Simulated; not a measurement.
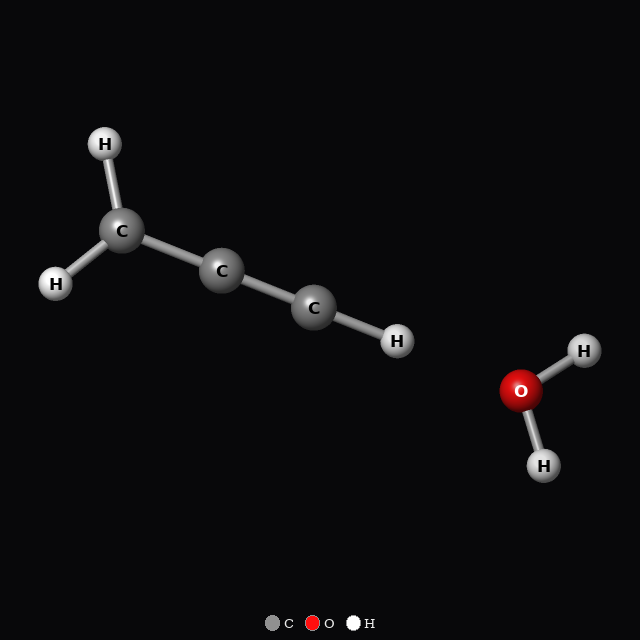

Charge +1, singlet. Computed geometry: PBE0-D4/def2-TZVP optimisation. No frequency run is at hand to confirm it as a minimum. Method: RKS PBE0-D4/def2-TZVP.

Computed properties:

The species is C3H5O(+).
- dispersion correction: −6.7 kJ/mol

The PBE0-D4/def2-TZVP run behind this (9 atoms in its input) took 16 s of wall time on 2 threads of Arm Neoverse V1. The host was shared with other jobs. The program was a development build.
